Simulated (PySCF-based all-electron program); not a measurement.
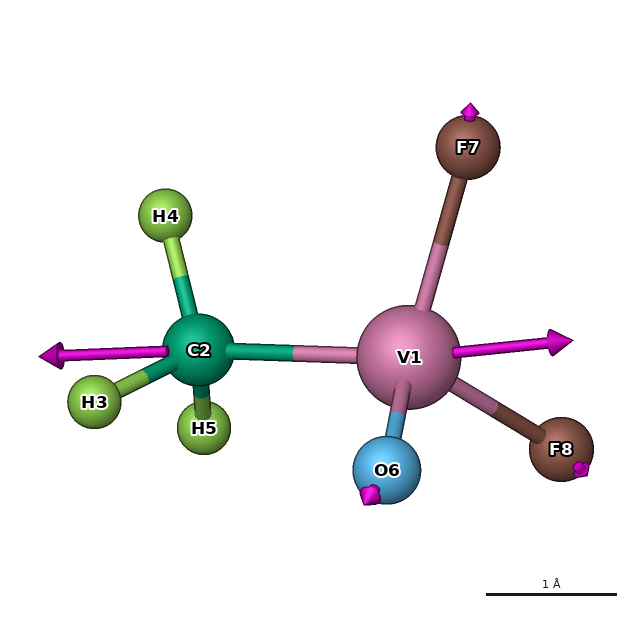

Arrows show the forces on the atoms, 0.3 Å of arrow for 1 eV/Å; forces under a tenth of the largest aren't drawn. Charge 0, singlet. Level of theory: PBE, all-electron, scalar-relativistic (Koelling-Harmon), large uncontracted Gaussian sets (PySCF-based all-electron program).

Which bond do the forces act along most?

Answer. V1–C2, now 1.845 Å: the forces push its atoms apart, so a first step downhill lengthens it.

List the force components in the frame of the picture (x right, y up, z towards the viewer), in eV/Å.

| atom | Fx | Fy | Fz |
| --- | --- | --- | --- |
| V1 | 3.08 | 0.32 | 0.98 |
| C2 | −3.32 | −0.14 | −1.17 |
| H3 | −0.03 | 0.03 | −0.13 |
| H4 | 0.15 | 0.08 | −0.03 |
| H5 | 0.11 | −0.05 | −0.03 |
| O6 | −0.28 | −0.43 | 0.50 |
| F7 | 0.02 | 0.45 | 0.17 |
| F8 | 0.26 | −0.27 | −0.30 |
